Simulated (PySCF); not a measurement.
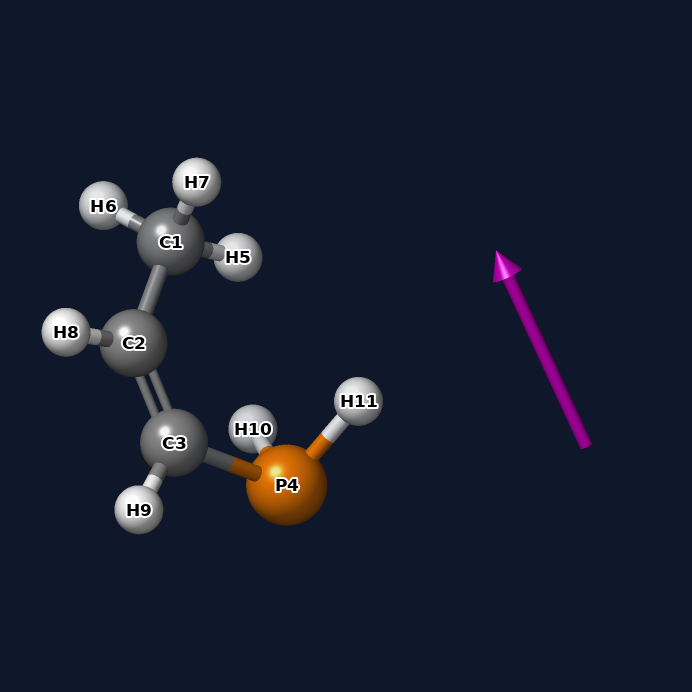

The arrow beside the molecule shows the direction of the dipole moment, from the negative to the positive end (its length means nothing). The computed structure is the end point of a GFN2-xTB optimisation. No frequency run is at hand to confirm it as a minimum. Method: B3LYP/pcJ-1, gas phase (PySCF 2.14.0).

How large is the dipole moment?

Answer. 1.64 D; it points from the side of P4 to the side of H6, H7 (the outermost atoms at the two ends).

The geometry is semi-empirical. Around P such bond lengths and angles can be off by a tenth of an ångström or more and by several degrees, and values that hang on the shape move with them.

The B3LYP/pcJ-1 indirect spin-spin coupling run behind this (11 atoms in its input) needed 16 s (wall time) on one thread of Arm Neoverse V1, with a peak memory of 0.81 GiB. The host was shared with other jobs.
